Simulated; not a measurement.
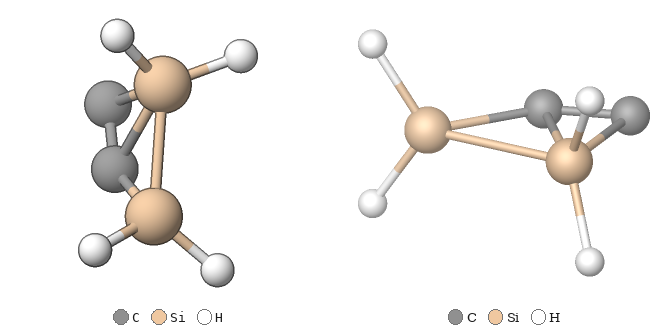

Both panels show the same species.

The computed structure is the end point of a PBE0-D4/def2-TZVP optimisation. No frequency run is at hand to confirm it as a minimum.

Question: Count the atoms of each element.

Answer: C2H4Si2, 8 atoms: 2 carbon, 4 hydrogen and 2 silicon.

Question: Give the symmetry (Schoenflies symbol).

Answer: Cs.

Question: Count the bonded pairs by element.

Answer: 4 Si–H, 3 C–Si, 1 C–C, 1 Si–Si. Sticks follow a distance rule.

The PBE0-D4/def2-TZVP run behind this (8 atoms in its input) needed 24 s of wall time on 2 threads of Arm Neoverse V2. The host was shared, so the time is rough. The program was a development build.
